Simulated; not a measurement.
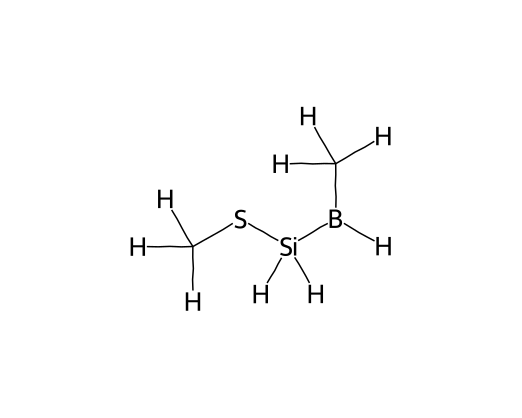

2D structure.

Transcribe the drawing into SMILES.

CB[SiH2]SC

What is the molecular formula?

C2H9BSSi.

An optimisation with PBE0-D4/def2-TZVP gave a structure of which point group?

C1. Other conformers may differ.

The parts below concern this one geometry. Atoms keep their numbers from picture to picture. The computed structure is the end point of a PBE0-D4/def2-TZVP optimisation.

Geometry

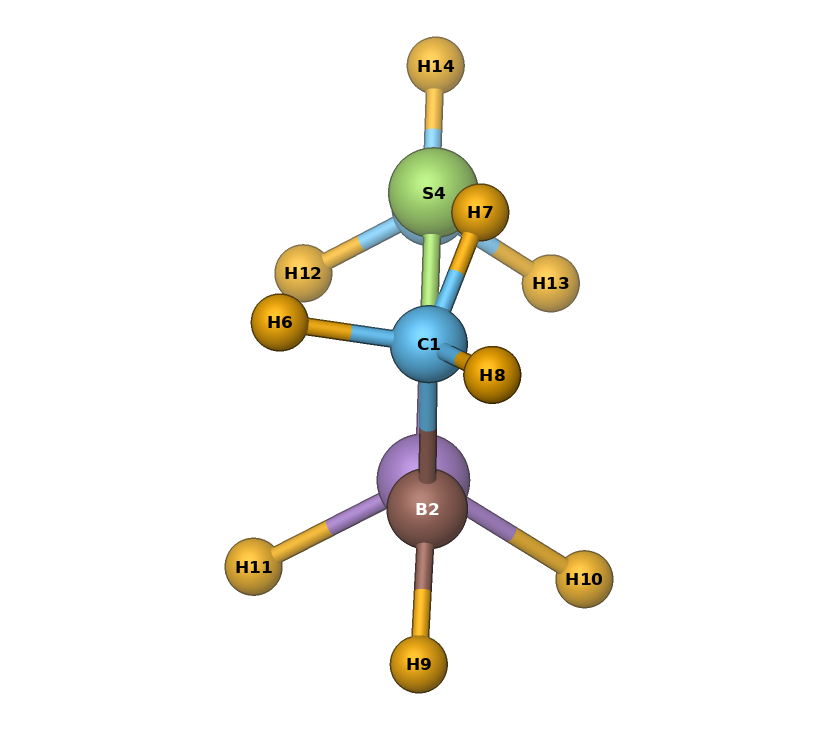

Si3 lies behind B2. The molecule seen nearly along the B2–Si3 bond, B2 in front. Atoms fade into the background with distance from the viewer.

What is the torsion angle C1–B2–Si3–S4? The sign is positive where the front bond must turn clockwise to cover the back bond.

2°, synperiplanar (eclipsed).

Charges

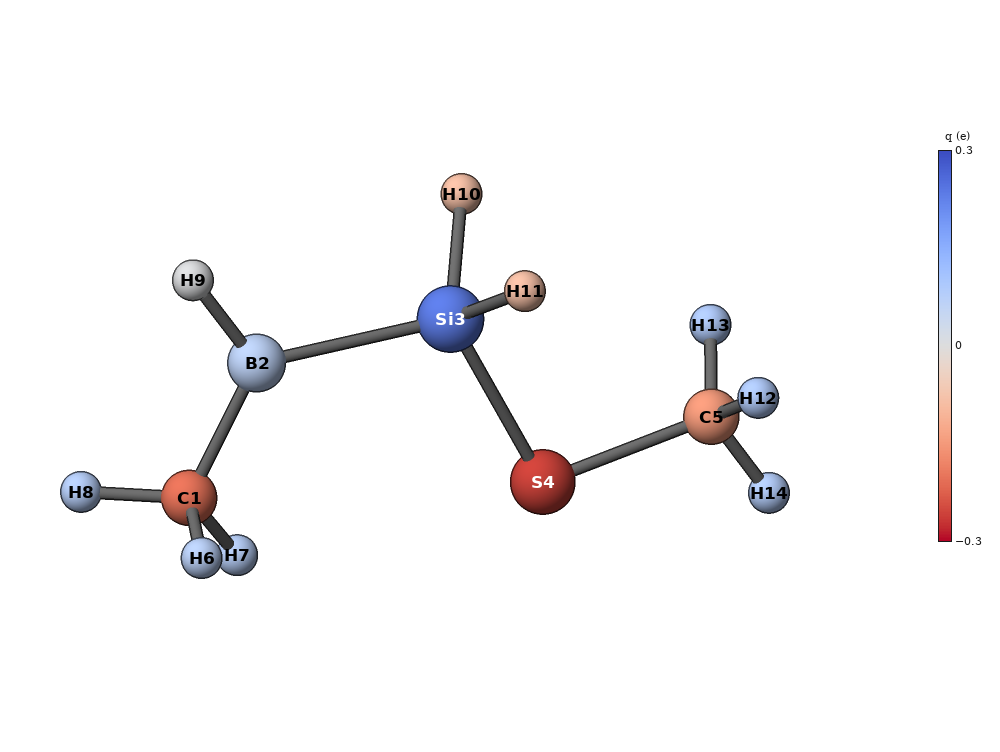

Atoms are coloured by their Mulliken charges. Method: RKS r2SCAN-D4/def2-TZVPP.

Which atom carries the highest charge (most positive or least negative)?

Si3 (0.23 e).

And the lowest?

S4 (−0.26 e).

List the Mulliken charges.

```json
{"atom": "C1", "value (e)": "−0.20"}
{"atom": "B2", "value (e)": "0.06"}
{"atom": "Si3", "value (e)": "0.23"}
{"atom": "S4", "value (e)": "−0.26"}
{"atom": "C5", "value (e)": "−0.15"}
{"atom": "H6", "value (e)": "0.07"}
{"atom": "H7", "value (e)": "0.07"}
{"atom": "H8", "value (e)": "0.08"}
{"atom": "H9", "value (e)": "0.00"}
{"atom": "H10", "value (e)": "−0.08"}
{"atom": "H11", "value (e)": "−0.08"}
{"atom": "H12", "value (e)": "0.09"}
{"atom": "H13", "value (e)": "0.09"}
{"atom": "H14", "value (e)": "0.08"}
```

Electronic properties

Level of theory: RKS SPW92 (LDA)/def2-TZVPP.

Estimate the LUMO energy (Kohn–Sham orbital).

−3.08 eV.

Estimate the HOMO energy (Kohn–Sham orbital).

−5.62 eV.

Vibrations

Harmonic vibrations computed with RKS PBE0-D4/def2-TZVP at a stationary point of the same level.

List the wavenumbers.

36 modes: 42, 66, 80, 122, 136, 174, 324, 404, 494, 525, 579, 655, 731, 776, 855, 858, 934, 969, 982, 1036, 1140, 1304, 1347, 1409, 1465, 1467, 1474, 2166, 2170, 2581, 2981, 3060, 3087, 3141, 3150, 3157 cm⁻¹.

Mulliken values depend strongly on the basis set and can even reverse the polarity of a bond.

Timing: 4 timed runs behind this (inputs of 14 atoms) took 2.3 s to 4.3 min of wall time each, on 4 threads (processor not recorded). For example: r2SCAN-D4/def2-TZVPP single point, 6.5 s; PBE0-D4/def2-TZVP relaxation, 51 s; PBE0-D4/def2-TZVP vibrational analysis, 4.3 min. Launch command: `dft run in.yaml --threads 4 --pin off --events-out ev --progress --plain --max-ram 10444MiB`. The times give a sense of scale, and aren't a controlled comparison. The program was a development build.
